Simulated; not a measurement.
# In2O (model cell, started as cuprite): a soft mode frozen in, part 2 of 2

Which phase does In2O (model cell, started as cuprite) fall into along its unstable mode, and how much energy does it gain?

DFT PBEsol, scalar-relativistic, plane waves, PAW.

So far, highest frequency on the path or at a solved wavevector (cm⁻¹): step 2 (response at finite wavevector) 348. Also lowest frequency on the path (cm⁻¹): step 2 -209.

The structure was built from a prototype and need not be the compound's stable phase.

**5. Energy along the mode, all amplitudes (two of the runs are shown above)**

An imaginary frequency means negative curvature, so the energy should fall and then rise again as anharmonic terms take over.

This step gave:

```yaml
depth_at_the_lowest_point_sampled: 10.35 meV/atom
largest_atomic_shift_at_that_point: 0.22 Å
```

The energy from the parent by largest atomic shift:

| largest atomic shift (Å) | energy from the parent (meV/atom) |
| --- | --- |
| 0.000 | 0 |
| 0.040 | -0.672 |
| 0.080 | -2.52 |
| 0.140 | -6.39 |
| 0.220 | -10.3 |
| 0.320 | -7.10 |
| 0.450 | 20.0 |

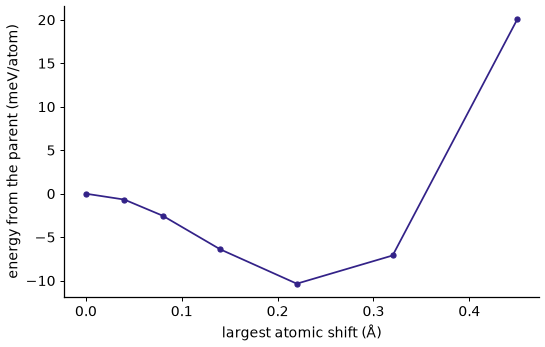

Energy from the parent against largest atomic shift.

Displacement at unit largest shift by atom:

| atom | x (Å) | y (Å) | z (Å) | size |
| --- | --- | --- | --- | --- |
| O1 | -1.00 | 0.00 | 0.00 | 1.00 |
| O2 | 1.00 | 0.00 | 0.00 | 1.00 |
| O3 | 0.00 | 1.00 | 0.00 | 1.00 |
| O4 | 0.00 | -1.00 | 0.00 | 1.00 |
| In5 | 0.04 | -0.04 | 0.00 | 0.05 |
| In6 | -0.04 | 0.04 | 0.00 | 0.05 |
| In7 | 0.04 | -0.04 | 0.00 | 0.05 |
| In8 | -0.04 | 0.04 | 0.00 | 0.05 |
| In9 | -0.04 | -0.04 | 0.00 | 0.05 |
| In10 | 0.04 | 0.04 | 0.00 | 0.05 |
| In11 | -0.04 | -0.04 | 0.00 | 0.05 |
| In12 | 0.04 | 0.04 | 0.00 | 0.05 |

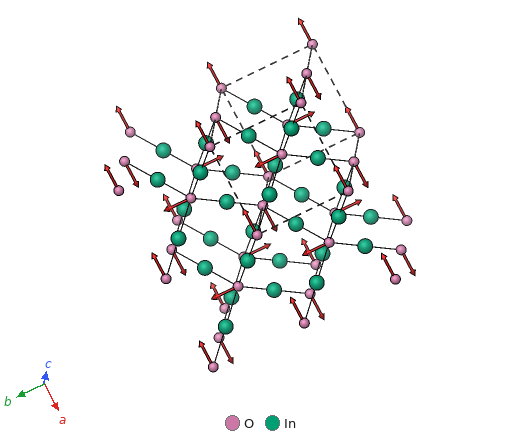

Displacement at unit largest shift as arrows, the longest 1 Å. Bonds to atoms that aren't drawn are left out. 2×2×1 cells are drawn. Some periodic images of atoms are drawn too.

The lowest of the steps tried is at 0.22 Å, 10.3 meV/atom below the parent; the bottom of the well need not coincide with a step.

**6. Relaxation from the frozen mode**

Starting from the lowest point found, all atoms and the cell are let go, so that strain and other modes of the same symmetry can join in.

Contents of input.yaml:

```yaml
crystal:
  lattice:
    - [5.0239327562, 0.0, 0.0]
    - [0.0, 5.0239327562, 0.0]
    - [0.0, 0.0, 10.0478655124]
  atoms:
    - { symbol: O, position: [-0.043790395, 0.0, 0.0] }
    - { symbol: O, position: [0.043790395, 0.0, 0.5] }
    - { symbol: O, position: [0.5, 0.543790395, 0.25] }
    - { symbol: O, position: [0.5, 0.456209605, 0.75] }
    - { symbol: In, position: [0.2516277097, 0.2483722903, 0.125] }
    - { symbol: In, position: [0.2483722903, 0.2516277097, 0.625] }
    - { symbol: In, position: [0.7516277097, 0.7483722903, 0.125] }
    - { symbol: In, position: [0.7483722903, 0.7516277097, 0.625] }
    - { symbol: In, position: [0.7483722903, 0.2483722903, 0.375] }
    - { symbol: In, position: [0.7516277097, 0.2516277097, 0.875] }
    - { symbol: In, position: [0.2483722903, 0.7483722903, 0.375] }
    - { symbol: In, position: [0.2516277097, 0.7516277097, 0.875] }
kpoints:
  mp_grid: { grid: [8, 8, 4] }
hamiltonian:
  xc: pbesol
scf:
  occupations: { method: methfessel_paxton, width: 0.2 }
output:
  forces: true
  stress: true
  eigenvalues: true
relax:
  adjacent_minimum: "off"
  f_tol: 0.002
  max_steps: 120
  cell: { stress_tol: 0.03 }
```

Run with:

```console
$ dft run input.yaml --threads 8 --pin off --max-ram 14336MiB --backend cpu --events-out ev --progress --plain --runs-dir out
```

Numbers of over 12 decimals in the logs are rounded to 6 here.

What it wrote:

```text
[...]
Crystal: 12 atoms, lattice volume = 253.607 Å³
Basis set: ecut = 420 eV, 5013 PW (Γ), exchange–correlation on 72×72×144 points (8 copies of the dense FFT grid, shifted against one another)
Bands: 77, of which v1, the nominal top of the filled ones, is band 64 counted from 1 (63 counted from 0)
Symmetry: 8 space group operations
[...]
k-points: 45 of 256 (time reversal used)
[...]
SCF iter   1: F=—  HF=-46440.365103 eV  |F-HF|=—  |Δ(HF+E_count)|=         —  Δρ=1.24e-2  dr2=3.25e-1  ethr=1.77e-3  ⟨swp⟩=7.1  Hψ=12830  notcnv=0
[...]
SCF iter   8: F=-46440.290193 eV  HF=-46440.290193 eV  |F-HF|=7.95e-9  |Δ(HF+E_count)|=   3.09e-9  S|Δr|=    0.00e0  Δρ=2.15e-6  dr2=1.22e-8  ethr=7.81e-11  ⟨swp⟩=10.1  Hψ=14332  notcnv=0
SCF 1 converged in 8 iterations: F = -46440.290193 eV  dr2 = 1.22e-8
[...]
relax step   1: F+E_penalty+E_count = -46440.29019334 eV  Δ(F+E_penalty+E_count) = +0.000e0 eV  max|allowed force component| = 2.638e-1 eV/Å  Δτ_max = 0.0000 Å  P = +1.295 GPa  Ω = 253.607 Å³  (8 SCF iters, dr2 threshold 1.00e-7 eV, accepted)
Crystal: 12 atoms, lattice volume = 256.831 Å³
Basis set: ecut = 420 eV, 5045 PW (Γ), exchange–correlation on 72×72×144 points (8 copies of the dense FFT grid, shifted against one another)
[...]
SCF iter   6: F=-46440.488047 eV  HF=-46440.488048 eV  |F-HF|=3.40e-7  |Δ(HF+E_count)|=   1.02e-6  S|Δr|=    0.00e0  Δρ=1.39e-5  dr2=8.15e-7  ethr=9.37e-10  ⟨swp⟩=8.6  Hψ=14694  notcnv=0
SCF 2 converged in 6 iterations: F = -46440.488047 eV  dr2 = 8.15e-7
[...]
relax step   2: F+E_penalty+E_count = -46440.48804745 eV  Δ(F+E_penalty+E_count) = -1.979e-1 eV  max|allowed force component| = 3.288e-1 eV/Å  Δτ_max = 0.1063 Å  P = +0.325 GPa  Ω = 256.831 Å³  energy of the carried Pulay correction = -4.928e-3 eV  (6 SCF iters, dr2 threshold 1.20e-6 eV, accepted)
Crystal: 12 atoms, lattice volume = 254.574 Å³
[...]
SCF iter   7: F=-46440.794657 eV  HF=-46440.794657 eV  |F-HF|=1.14e-7  |Δ(HF+E_count)|=   5.19e-8  S|Δr|=    0.00e0  Δρ=7.43e-6  dr2=2.42e-7  ethr=9.37e-10  ⟨swp⟩=7.6  Hψ=13794  notcnv=0
SCF 3 converged in 7 iterations: F = -46440.794657 eV  dr2 = 2.42e-7
[...]
relax step   3: F+E_penalty+E_count = -46440.79465658 eV  Δ(F+E_penalty+E_count) = -3.066e-1 eV  max|allowed force component| = 4.690e-1 eV/Å  Δτ_max = 0.1433 Å  P = +0.706 GPa  Ω = 254.574 Å³  energy of the carried Pulay correction = -1.485e-3 eV  (7 SCF iters, dr2 threshold 1.20e-6 eV, accepted)
[... from here on, the SCF cycles and remarks between the steps are left out ...]
relax step   4: F+E_penalty+E_count = -46441.09771676 eV  Δ(F+E_penalty+E_count) = -3.031e-1 eV  max|allowed force component| = 5.144e-1 eV/Å  Δτ_max = 0.1259 Å  P = +1.006 GPa  Ω = 252.927 Å³  energy of the carried Pulay correction = +1.048e-3 eV  (6 SCF iters, dr2 threshold 1.20e-6 eV, accepted)
relax step   5: F+E_penalty+E_count = -46441.54839839 eV  Δ(F+E_penalty+E_count) = -4.507e-1 eV  max|allowed force component| = 2.761e-1 eV/Å  Δτ_max = 0.1953 Å  P = -0.698 GPa  Ω = 258.222 Å³  energy of the carried Pulay correction = -7.035e-3 eV  (7 SCF iters, dr2 threshold 1.20e-6 eV, accepted)
relax step   6: F+E_penalty+E_count = -46441.71839992 eV  Δ(F+E_penalty+E_count) = -1.700e-1 eV  max|allowed force component| = 2.319e-2 eV/Å  Δτ_max = 0.1437 Å  P = -0.164 GPa  Ω = 256.841 Å³  energy of the carried Pulay correction = -4.943e-3 eV  (6 SCF iters, dr2 threshold 1.20e-6 eV, accepted)
relax step   7: F+E_penalty+E_count = -46441.74258835 eV  Δ(F+E_penalty+E_count) = -2.419e-2 eV  max|allowed force component| = 9.243e-2 eV/Å  Δτ_max = 0.0371 Å  P = +0.087 GPa  Ω = 255.185 Å³  energy of the carried Pulay correction = -2.420e-3 eV  (6 SCF iters, dr2 threshold 1.20e-6 eV, accepted)
relax step   8: F+E_penalty+E_count = -46441.75367058 eV  Δ(F+E_penalty+E_count) = -1.108e-2 eV  max|allowed force component| = 3.746e-2 eV/Å  Δτ_max = 0.0287 Å  P = +0.102 GPa  Ω = 256.078 Å³  energy of the carried Pulay correction = -3.783e-3 eV  (6 SCF iters, dr2 threshold 5.34e-7 eV, accepted)
relax step   9: F+E_penalty+E_count = -46441.75676419 eV  Δ(F+E_penalty+E_count) = -3.094e-3 eV  max|allowed force component| = 5.504e-3 eV/Å  Δτ_max = 0.0249 Å  P = +0.005 GPa  Ω = 256.000 Å³  energy of the carried Pulay correction = -3.664e-3 eV  (7 SCF iters, dr2 threshold 8.77e-8 eV, accepted)
relax step  10: F+E_penalty+E_count = -46441.75652419 eV  Δ(F+E_penalty+E_count) = +2.400e-4 eV  max|allowed force component| = 7.196e-4 eV/Å  Δτ_max = 0.0064 Å  P = -0.022 GPa  Ω = 256.268 Å³  energy of the carried Pulay correction = -4.071e-3 eV  (7 SCF iters, dr2 threshold 1.89e-9 eV, accepted)
relax step  11: F+E_penalty+E_count = -46441.80348857 eV  Δ(F+E_penalty+E_count) = -4.696e-2 eV  max|allowed force component| = 2.242e-3 eV/Å  Δτ_max = 0.0000 Å  P = +0.199 GPa  Ω = 256.268 Å³  stress off target by 3.61e-1 GPa  SCF on the basis re-selected at this cell (its energy is not comparable with the rows above)  (7 SCF iters)
relax step  12: F+E_penalty+E_count = -46441.81024666 eV  Δ(F+E_penalty+E_count) = -6.758e-3 eV  max|allowed force component| = 2.678e-3 eV/Å  Δτ_max = 0.0078 Å  P = +0.021 GPa  Ω = 257.145 Å³  energy of the carried Pulay correction = -1.406e-3 eV  (5 SCF iters, dr2 threshold 3.25e-7 eV, accepted)
relax step  13: F+E_penalty+E_count = -46441.81063518 eV  Δ(F+E_penalty+E_count) = -3.885e-4 eV  max|allowed force component| = 1.976e-3 eV/Å  Δτ_max = 0.0049 Å  P = +0.030 GPa  Ω = 257.183 Å³  energy of the carried Pulay correction = -1.482e-3 eV  (6 SCF iters, dr2 threshold 7.84e-9 eV, accepted)
relax step  14: F+E_penalty+E_count = -46441.81023418 eV  Δ(F+E_penalty+E_count) = +4.010e-4 eV  max|allowed force component| = 2.590e-3 eV/Å  Δτ_max = 0.0020 Å  P = -0.036 GPa  Ω = 257.438 Å³  energy of the carried Pulay correction = -1.882e-3 eV  (6 SCF iters, dr2 threshold 2.81e-9 eV, rejected (line search))
relax step  15: F+E_penalty+E_count = -46441.81048396 eV  Δ(F+E_penalty+E_count) = +1.512e-4 eV  max|allowed force component| = 7.186e-4 eV/Å  Δτ_max = 0.0009 Å  P = +0.001 GPa  Ω = 257.293 Å³  energy of the carried Pulay correction = -1.654e-3 eV  (7 SCF iters, accepted)
relax step  16: F+E_penalty+E_count = -46441.81343742 eV  Δ(F+E_penalty+E_count) = -2.953e-3 eV  max|allowed force component| = 8.108e-4 eV/Å  Δτ_max = 0.0000 Å  P = +0.010 GPa  Ω = 257.293 Å³  stress off target by 4.78e-2 GPa  SCF on the basis re-selected at this cell (its energy is not comparable with the rows above)  (6 SCF iters)
relax step  17: F+E_penalty+E_count = -46441.81368280 eV  Δ(F+E_penalty+E_count) = -2.454e-4 eV  max|allowed force component| = 1.633e-4 eV/Å  Δτ_max = 0.0012 Å  P = +0.002 GPa  Ω = 257.319 Å³  energy of the carried Pulay correction = -4.411e-5 eV  (6 SCF iters, dr2 threshold 5.71e-9 eV, accepted)
[...]
SCF iter   5: F=-46441.813808 eV  HF=-46441.813808 eV  |F-HF|=1.46e-11  |Δ(HF+E_count)|=  3.64e-11  S|Δr|=    0.00e0  Δρ=5.98e-8  dr2=1.86e-11  ethr=1.00e-12  ⟨swp⟩=4.0  Hψ=10331  notcnv=0
SCF 18 converged in 5 iterations: F = -46441.813808 eV  dr2 = 1.86e-11
relax step  18: F+E_penalty+E_count = -46441.81380838 eV  Δ(F+E_penalty+E_count) = -1.256e-4 eV  max|allowed force component| = 1.627e-4 eV/Å  Δτ_max = 0.0000 Å  P = +0.002 GPa  Ω = 257.319 Å³  stress off target by 1.62e-2 GPa  SCF on the basis re-selected at this cell (its energy is not comparable with the rows above)  (5 SCF iters)
[...]
SCF converged after 5 iterations
[...]
Free energy (F): -46441.813808 eV
[...]
Internal energy: -46441.808338 eV  (E = F + TS)
E sigma→0 (E₀):  -46441.812441 eV
Entropy (-TS):   -0.005470 eV (-0.456 meV/atom)
Fermi energy:    8.493199 eV
[...]
--- Forces (eV/Å), atoms counted from 1 ---
  atom   1  O      0.00003456     0.00000000    -0.00000000
  atom   2  O     -0.00003456     0.00000000     0.00000000
  atom   3  O      0.00000000    -0.00003456    -0.00000000
  atom   4  O     -0.00000000     0.00003456     0.00000000
  atom   5  In     0.00010394    -0.00010394     0.00000000
  atom   6  In     0.00016271    -0.00016271     0.00000000
  atom   7  In    -0.00016271     0.00016271     0.00000000
  atom   8  In    -0.00010394     0.00010394    -0.00000000
  atom   9  In    -0.00010394    -0.00010394     0.00000000
  atom  10  In    -0.00016271    -0.00016271    -0.00000000
  atom  11  In     0.00016271     0.00016271    -0.00000000
  atom  12  In     0.00010394     0.00010394     0.00000000
  max |Σ_I F_I| component: 4.03e-17 eV/Å
--- Stress (GPa, compression-positive) ---
        0.011137       0.000000      -0.000000
        0.000000       0.011137       0.000000
       -0.000000       0.000000      -0.016195
  P = ⅓ Tr σ = 0.0020 GPa (0.020 kbar)
--- Band table (eV; the first three rows and the last of 45) ---
  k-point 0: bands = [... 60 lower, 7.2173, 7.2173, 7.6993, 7.8681, 9.4032, 9.5243, 10.0011, 10.0011, ... 9 higher]
  k-point 1: bands = [... 60 lower, 6.9288, 7.4212, 7.8346, 8.2015, 9.4780, 9.8160, 9.8309, 10.3069, ... 9 higher]
  k-point 2: bands = [... 60 lower, 7.2098, 7.2098, 8.2319, 8.2319, 9.6527, 9.6527, 10.4711, 10.4711, ... 9 higher]
  k-point 44: bands = [... 60 lower, 7.3836, 7.3836, 7.6310, 7.6310, 8.2923, 8.2923, 10.2052, 10.2052, ... 9 higher]
--- Relaxed structure (15 steps of the walk, 14 accepted, 3 SCFs on fresh bases) ---
  F+E_penalty+E_count = -46441.81380838 eV   max|allowed force component| = 1.627e-4 eV/Å   (the final SCF, on the basis selected at the relaxed cell)
  cell:  # Å, volume = 257.3186 Å³
    - [5.413233, 0, 0.0]
    - [0, 5.413233, 0]
    - [0.0, 0, 8.781278]
  atoms:
    - { symbol: O, position: [-0.110991, 0, 0] }
    - { symbol: O, position: [0.110991, 0, 0.500000] }
    - { symbol: O, position: [0.5, 0.610991, 0.250000] }
    - { symbol: O, position: [0.5, 0.389009, 0.750000] }
    - { symbol: In, position: [0.276085, 0.223915, 0.125000] }
    - { symbol: In, position: [0.178883, 0.321117, 0.625] }
    - { symbol: In, position: [0.821117, 0.678883, 0.125000] }
    - { symbol: In, position: [0.723915, 0.776085, 0.625] }
    - { symbol: In, position: [0.723915, 0.223915, 0.375000] }
    - { symbol: In, position: [0.821117, 0.321117, 0.875] }
    - { symbol: In, position: [0.178883, 0.678883, 0.375000] }
    - { symbol: In, position: [0.276085, 0.776085, 0.875] }
```

It took 2.1 min on 8 threads of Intel Xeon Platinum 8488C (Sapphire Rapids), shared host; peak memory 1.6 GiB.

Step by step:

| step | energy less that of the first step (eV) | largest force component (eV/Å) | pressure (GPa) | volume (Å³) |
| --- | --- | --- | --- | --- |
| 1 | 0.0000 | 0.2638 | 1.29 | 253.61 |
| 2 | -0.1979 | 0.3288 | 0.33 | 256.83 |
| 3 | -0.5045 | 0.4690 | 0.71 | 254.57 |
| 4 | -0.8075 | 0.5144 | 1.01 | 252.93 |
| 5 | -1.2582 | 0.2761 | -0.70 | 258.22 |
| 6 | -1.4282 | 0.0232 | -0.16 | 256.84 |
| 7 | -1.4524 | 0.0924 | 0.09 | 255.19 |
| 8 | -1.4635 | 0.0375 | 0.10 | 256.08 |
| 9 | -1.4666 | 0.0055 | 0.00 | 256.00 |
| 10 | -1.4663 | 0.0007 | -0.02 | 256.27 |
| 11* | -1.5133 | 0.0022 | 0.20 | 256.27 |
| 12 | -1.5201 | 0.0027 | 0.02 | 257.15 |
| 13 | -1.5204 | 0.0020 | 0.03 | 257.18 |
| 14 | -1.5200 | 0.0026 | -0.04 | 257.44 |
| 15 | -1.5203 | 0.0007 | 0.00 | 257.29 |
| 16* | -1.5232 | 0.0008 | 0.01 | 257.29 |
| 17 | -1.5235 | 0.0002 | 0.00 | 257.32 |
| 18* | -1.5236 | 0.0002 | 0.00 | 257.32 |

Relaxation steps marked * repeat the geometry before them on a plane-wave basis chosen anew for their cell, so energy and pressure can jump there. Relaxation step 14 was tried and not accepted.

The run keeps the 8 symmetry operations that it works with, so distortions that break them were not tested.

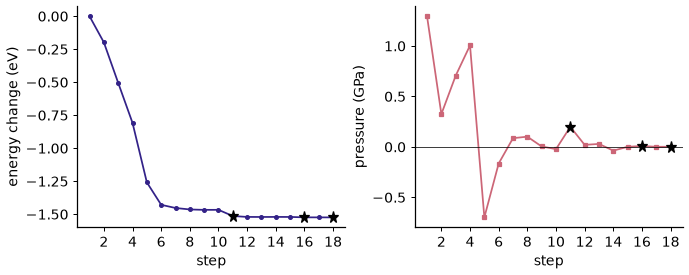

Energy and pressure along the relaxation. Stars mark steps on a basis chosen anew.

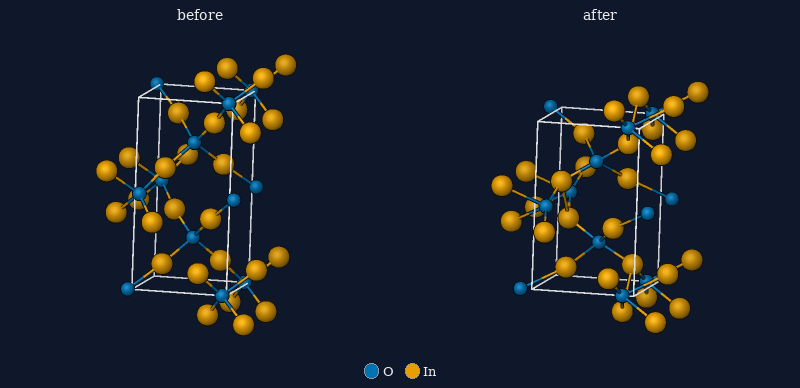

The structure before and after the relaxation, drawn at the same scale.

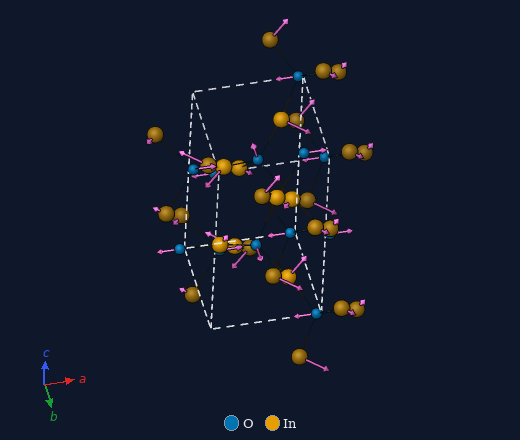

Displacements in the relaxation, exaggerated, measured against the changing cell; the longest in the cell stands for 0.53 Å. Some periodic images of atoms are drawn too.

| cell as run | before | after | change |
| --- | --- | --- | --- |
| a (Å) | 5.024 | 5.413 | +7.7 % |
| b (Å) | 5.024 | 5.413 | +7.7 % |
| c (Å) | 10.048 | 8.781 | -12.6 % |
| volume (Å³/atom) | 21.13 | 21.44 | +1.5 % |

The atoms that moved most (Å, as changes of fractional coordinates times the final cell):

| atom | dx | dy | dz | length |
| --- | --- | --- | --- | --- |
| In7 | 0.376 | -0.376 | 0.000 | 0.532 |
| In10 | 0.376 | 0.376 | 0.000 | 0.532 |
| In6 | -0.376 | 0.376 | 0.000 | 0.532 |
| In11 | -0.376 | -0.376 | 0.000 | 0.532 |
| O3 | 0.000 | 0.364 | 0.000 | 0.364 |
| O2 | 0.364 | 0.000 | 0.000 | 0.364 |
| O4 | 0.000 | -0.364 | 0.000 | 0.364 |
| O1 | -0.364 | 0.000 | 0.000 | 0.364 |

The relaxed structure:

```xyz
12
Lattice="5.4132 0.0000 0.0000 0.0000 5.4132 0.0000 0.0000 0.0000 8.7813" Properties=species:S:1:pos:R:3 pbc="T T T"
O    -0.6008    0.0000    0.0000
O     0.6008    0.0000    4.3906
O     2.7066    3.3074    2.1953
O     2.7066    2.1058    6.5860
In    1.4945    1.2121    1.0977
In    0.9683    1.7383    5.4883
In    4.4449    3.6750    1.0977
In    3.9187    4.2011    5.4883
In    3.9187    1.2121    3.2930
In    4.4449    1.7383    7.6836
In    0.9683    3.6750    3.2930
In    1.4945    4.2011    7.6836
```

Numbers from this step:

```
pressure        : 0.002027 GPa
volume per atom : 21.44 Å³
```

The distorted start has space group P4_322; the relaxation ends in P4_322.

**7. Outcome**

| Item | Value |
| --- | --- |
| unstable mode of the parent | q = (0, 0, -0.5), 209i cm⁻¹ |
| depth at the lowest point sampled | 10.3 meV/atom |
| largest atomic shift at that point | 0.22 Å |
| space group reached (within 0.01 Å) | P4_322 |
| energy gained over the parent (first relaxation, on the mesh of the frozen mode) | 137 meV/atom |
| volume per atom, phase reached | 21.4 Å³ |

**Reading.** Along this mode the structure falls into P4_322, 137 meV/atom below the parent. At the parent's cell the well is 10.35 meV/atom deep on the steps tried, with its lowest point at a shift of 0.22 Å. Relaxing atoms and cell changes the gain by +126.81 meV/atom against the lowest step (energies at zero smearing). Most of the total comes from this relaxation. The modes of the phase reached were not computed on this path. Of the 6 patterns followed to their end from this parent, this one ends 252 meV/atom above the lowest, Pmma. Each path keeps the symmetry of its pattern, so a lower phase may lie along a pattern not tried. With no gap, or one that is small against the smearing, the frequencies hang on the k mesh and the smearing, most of all near Kohn anomalies. A phonon run warned that its eigensolver left some bands unconverged in a pass. The starting cell was built on a prototype and not taken from a measurement, so the phase need not exist.

[Logs are printed without paths, hosts, clocks, repeated set-up lines and the standing remarks that a program may print on its own settings, such as how far it seeks lower states.]

[Hosts, paths, dates, database ids (printed as entryN), source tags and the programs' standing remarks are cut or masked in the printed files.]
